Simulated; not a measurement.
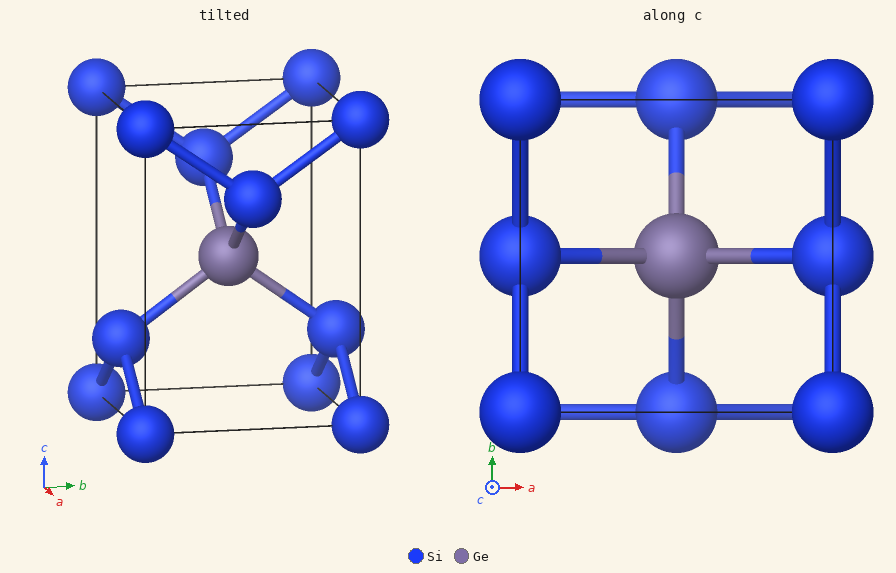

Drawn in the ball-and-stick manner and seen slightly off an axis and along the c axis. Thin lines show the conventional unit cell, with boundary atoms drawn in all their periodic places.

Si3Ge, space group P-4m2 (No. 115), a = 3.888 Å, b = 3.888 Å, c = 5.484 Å, α = 90.00°, β = 90.00°, γ = 90.00°. The model was built from a structure type filled with these elements by a generator (whether the compound takes this form wasn't checked). Earlier steps of the study may have refined or changed the cell and positions. A calculation with the program used it as input.

This one geometry was computed with an electronic-structure code (DFT, plane waves, PAW) at five levels of theory: PBE0, PBE with spin-orbit coupling, HSE06, r2SCAN and PBE. It was relaxed beforehand with r2SCAN.

Question: Which level gives the highest pressure at this volume, and what does that say about its equilibrium volume?

Answer: Highest: PBE with spin-orbit coupling (1.8 GPa) and PBE (1.8 GPa), which points to the largest equilibrium volume. Lowest, with the smallest volume: PBE0 (0.0 GPa), HSE06 (0.2 GPa) and r2SCAN (0.0 GPa). Levels within 0.5 GPa of each other can't be told apart.

Question: How does the band gap change with the level of theory?

Answer: PBE with spin-orbit coupling: a gap of 0.34 eV, indirect; PBE: a gap of 0.38 eV, indirect; r2SCAN: a gap of 0.57 eV, indirect; HSE06: a gap of 0.95 eV, indirect; PBE0: a gap of 1.58 eV, indirect.

Question: Collect the results in a table.

Answer:
| level | cutoff (eV) | k-mesh of the run's cell | gap (eV) | pressure (GPa) |
| --- | --- | --- | --- | --- |
| PBE0 | 420 | 4×4×4 | 1.58 | 0.0 |
| PBE with spin-orbit coupling | 420 | 6×6×6 | 0.34 | 1.8 |
| HSE06 | 420 | 4×4×4 | 0.95 | 0.2 |
| r2SCAN | 500 | 6×6×6 | 0.57 | 0.0 |
| PBE | 420 | 6×6×6 | 0.38 | 1.8 |

Gaps are taken on the k-mesh, the band path or extra points of each run.

Timing: 5 timed runs behind this (inputs of 4 atoms) needed 3.1 to 33 s of wall time each (median 10 s), on 2 threads (processor not recorded). For example: PBE band structure, 3.1 s; r2SCAN single point, 4.5 s; PBE0 single point, 33 s; HSE06 single point, 33 s. Launch command: `dft run input.yaml --threads 2 --pin off --max-ram 2211MiB --backend cpu --events-out ev --progress --plain --runs-dir out`. Each time covers all that its run computed. The program was a development build.
